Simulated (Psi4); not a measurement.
# DSD-PBEP86/6-31G(d) (density fitting for correlation, spherical functions) run of CHBrCl2 (bromodichloromethane)

What is the energy change on altering one bond length of CHBrCl2 (bromodichloromethane) at DSD-PBEP86/6-31G* (density fitting for correlation, spherical functions)? 

The results are computed with Psi4 1.11.

3 further runs of the same task are left out: 3 set aside as unsound or not needed.

## Step 1: The structure to begin with

CHBrCl2 has 5 atoms, charge 0, and is taken as a singlet. As SMILES, `ClC(Cl)Br`. Geometry: relaxed at PBE0-D4/def2-TZVP.

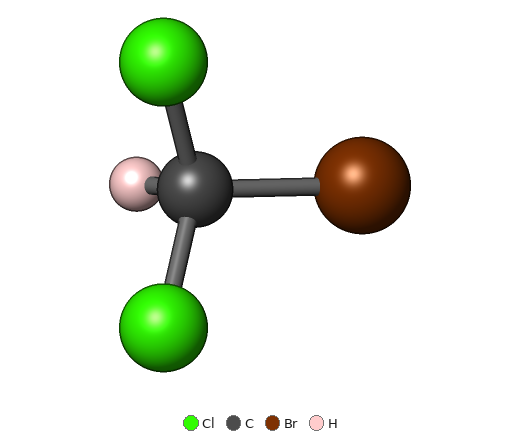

Viewed from a chosen angle; chlorine green, carbon dark grey, bromine brown, hydrogen pink.

## Step 2: The energy at DSD-PBEP86/6-31G(d) (density fitting for correlation, spherical functions)

File calc.py:

```python
import psi4

psi4.set_memory(2200000000)
psi4.set_num_threads(1)
psi4.core.set_output_file('run.log', False)

geom = psi4.geometry("""
Cl
C 1 1.753753
Cl 2 1.753754 1 111.5282
Br 2 1.933983 1 111.24918 3 124.84965
H 2 1.083929 1 108.13078 3 -118.76201
symmetry c1
no_reorient
no_com
""")

psi4.set_options({
    'basis': '6-31G*',
    'puream': True,
    'e_convergence': 1e-09,
    'd_convergence': 1e-08,
    'scf_type': 'pk',
    'dft_radial_points': 99,
    'dft_spherical_points': 590,
    'num_frozen_docc': 20,
})

e_tot = psi4.energy("dsd-pbep86")
print(f'total energy {e_tot:.8f} hartree = {e_tot * 27.211386:.5f} eV')
```

Launch:

```console
$ python calc.py
```

run.log:

```text
[...]
  Running in c1 symmetry.
[...]
  Nuclear repulsion =  396.684017938218801
[...]
  Multiplicity = 1
[...]
  Nalpha       = 38
  Nbeta        = 38
[...]
    Number of basis functions: 84
[...]
   @RKS iter   1: -3530.66918036888637   -1.42701e+00   1.48597e-02 ADIIS/DIIS
[...]
   @RKS iter  11: -3530.92439701135891   -1.31877e-11   9.02022e-09 DIIS
[...]
    Orbital Energies [Eh]
    ---------------------
    Doubly Occupied:
       1A   -487.529810     2A   -103.697054     3A   -103.697040
       4A    -64.284891     5A    -57.796790     6A    -57.794087
       7A    -57.794083     8A    -11.052003     9A    -10.211424
      10A    -10.211403    11A     -9.488196    12A     -7.778202
      13A     -7.778189    14A     -7.771740    15A     -7.771739
      16A     -7.771670    17A     -7.771668    18A     -7.175261
      19A     -7.163390    20A     -7.163359    21A     -3.024217
      22A     -3.019833    23A     -3.019819    24A     -3.008399
      25A     -3.008399    26A     -1.141193    27A     -1.033722
      28A     -0.972437    29A     -0.801313    30A     -0.626850
      31A     -0.580558    32A     -0.566253    33A     -0.451587
      34A     -0.449971    35A     -0.424615    36A     -0.416467
[...]
  @RKS Final Energy: -3530.92439701135891
   => Energetics <=
    Nuclear Repulsion Energy =            396.6840179382188012
    One-Electron Energy =               -5694.5317255219542858
    Two-Electron Energy =                1810.4372606901849849
    DFT Exchange-Correlation Energy =     -43.5139501178087613
    Empirical Dispersion Energy =           0.0000000000000000
    VV10 Nonlocal Energy =                  0.0000000000000000
    Total Energy =                      -3530.9243970113589057
[...]
 Multipole Moments:
 ------------------------------------------------------------------------------------
     Multipole            Electronic (a.u.)      Nuclear  (a.u.)        Total (a.u.)
 ------------------------------------------------------------------------------------
 L = 1.  Multiply by 2.5417464519 to convert [e a0] to [Debye]
 Dipole X            :          6.2380565           -6.6421269           -0.4040704
 Dipole Y            :          5.5310114           -5.2969254            0.2340859
 Dipole Z            :          3.7639288           -3.6046305            0.1592984
 Magnitude           :                                                    0.4934015
[...]
```

The script printed:

```text
total energy -3531.25826385 hartree = -96090.43168 eV
```

It took 24 s on 1 thread of Intel Xeon at 2.50GHz (Skylake/Cascade Lake), shared host; peak memory 0.8 GiB.

## Step 3: The distorted shape, same level

File chbrcl2.dat:

```
memory 2.2 GB

molecule m {
  0 1
  Cl    -0.885949     0.550654     1.708844
  C     -0.260669     0.482504     0.071764
  Cl     1.215390    -1.235370    -0.189200
  Br    -1.694129     0.377644    -1.222256
  H      0.262801     1.410334    -0.128266
  symmetry c1
}

set globals {
  basis                6-31G*
  puream               true
  e_convergence        1e-09
  d_convergence        1e-08
  scf_type             pk
  dft_radial_points    99
  dft_spherical_points 590
  num_frozen_docc      20
}

result = energy('dsd-pbep86')
print_variables()
```

Launch:

```console
$ psi4 -i chbrcl2.dat -o chbrcl2.out -n 1
```

chbrcl2.out:

```text
[...]
  Running in c1 symmetry.
[...]
  Nuclear repulsion =  368.860531414414822
[...]
  Multiplicity = 1
[...]
  Nalpha       = 38
  Nbeta        = 38
[...]
    Number of basis functions: 84
[...]
   @RKS iter   1: -3530.57820198606669   -1.82110e+00   1.50406e-02 DIIS/ADIIS
[...]
   @RKS iter  13: -3530.87008525125839   -6.82121e-12   4.35709e-09 DIIS
[...]
    Orbital Energies [Eh]
    ---------------------
    Doubly Occupied:
       1A   -487.551408     2A   -103.721287     3A   -103.674083
       4A    -64.306127     5A    -57.818113     6A    -57.815382
       7A    -57.815232     8A    -11.087475     9A    -10.234609
      10A    -10.181907    11A     -9.509158    12A     -7.801390
      13A     -7.795091    14A     -7.794682    15A     -7.748687
      16A     -7.742511    17A     -7.742503    18A     -7.196354
      19A     -7.184444    20A     -7.183878    21A     -3.045356
      22A     -3.041140    23A     -3.040566    24A     -3.029090
      25A     -3.029082    26A     -1.119146    27A     -0.997441
      28A     -0.963861    29A     -0.817680    30A     -0.617537
      31A     -0.563256    32A     -0.532400    33A     -0.449410
      34A     -0.434816    35A     -0.413024    36A     -0.407806
[...]
  @RKS Final Energy: -3530.87008525125839
   => Energetics <=
    Nuclear Repulsion Energy =            368.8605314144148224
    One-Electron Energy =               -5638.4630205981147810
    Two-Electron Energy =                1782.2018771610369186
    DFT Exchange-Correlation Energy =     -43.4694732285957173
    Empirical Dispersion Energy =           0.0000000000000000
    VV10 Nonlocal Energy =                  0.0000000000000000
    Total Energy =                      -3530.8700852512583879
[...]
 Multipole Moments:
 ------------------------------------------------------------------------------------
     Multipole            Electronic (a.u.)      Nuclear  (a.u.)        Total (a.u.)
 ------------------------------------------------------------------------------------
 L = 1.  Multiply by 2.5417464519 to convert [e a0] to [Debye]
 Dipole X            :         -7.4765698            7.0207861           -0.4557838
 Dipole Y            :          1.4560092           -0.4806984            0.9753109
 Dipole Z            :         -6.3443680            6.3360053           -0.0083627
 Magnitude           :                                                    1.0765872
[...]
```

Run time: 23 s. Hardware: 1 thread of Intel Xeon at 2.50GHz (Skylake/Cascade Lake), shared host; peak memory 0.79 GiB.

## Step 4: Outcome

At DSD-PBEP86/6-31G* (density fitting for correlation, spherical functions), 20 core orbitals frozen:

```
                                                          quantity           value
                                         first shape: total energy  -3531.25826 Eh
                    first shape: HOMO energy (SCF part's orbitals)       -10.55 eV
                    first shape: LUMO energy (SCF part's orbitals)         0.98 eV
                  first shape: HOMO–LUMO gap (SCF part's orbitals)        11.53 eV
                                     distorted shape: total energy  -3531.21047 Eh
                distorted shape: HOMO energy (SCF part's orbitals)       -10.72 eV
                distorted shape: LUMO energy (SCF part's orbitals)        -1.56 eV
              distorted shape: HOMO–LUMO gap (SCF part's orbitals)         9.16 eV
energy change with the C2–Cl3 bond stretched from 1.754 to 2.280 Å        1.300 eV
```

In words: With the C2–Cl3 bond stretched from 1.754 to 2.280 Å the energy rises by 1.30 eV (125 kJ/mol). The first shape isn't relaxed at this level, so the change isn't measured from a minimum.
